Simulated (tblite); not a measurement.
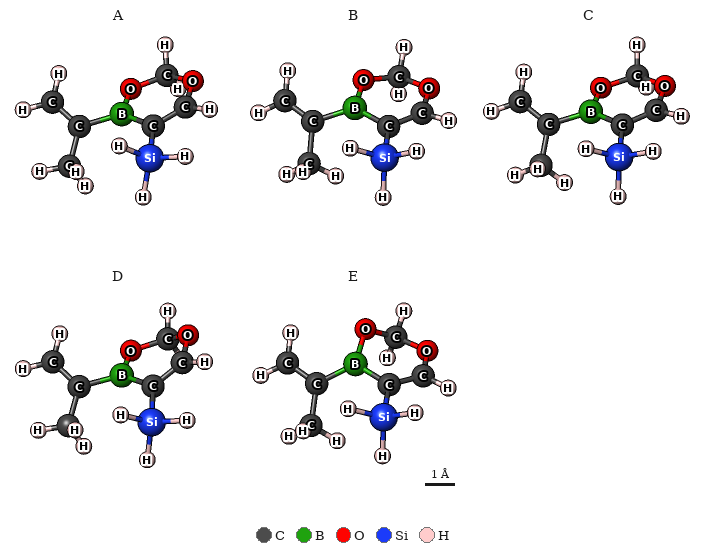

5 geometries from one relaxation of C$_{6}$H$_{11}$BO$_{2}$Si, in shuffled order. Style: ball-and-stick. Shown from a free direction.

These are results of GFN2-xTB geometry optimisation, gas phase (tblite 0.8.0), not measurements. 

### Order the frames from highest to lowest energy.

E, B, C, A, D. They are steps 0, 17, 36, 88, 141, at +87.6 kJ/mol, +25.9 kJ/mol, +6.44 kJ/mol, +2.42 kJ/mol relative to the last. The energy falls by 87.6 kJ/mol in 141 geometry steps. The atom that moves furthest after the best rigid fit is an H atom (1.14 Å). Largest moves by element: H 1.14 Å, O 1.07 Å, B 0.63 Å, C 0.59 Å, Si 0.29 Å. Among the contacts that change: B–O 1.477 → 1.359 Å, C–O 1.399 → 1.361 Å, C–Si 1.844 → 1.875 Å, C–O 1.431 → 1.402 Å. Bond angles that change, for instance: B–O–C 108.1° → 120.1°, O–C–H 118.9° → 109.4°, C–O–C 121.6° → 115.8°. Among other motions, torsion angles change about B–O by about 55°, C–Si by about 35°, C–O by about 25°. Cost: 2.2 s on 1 thread of Arm Neoverse N1, with other jobs on the host.
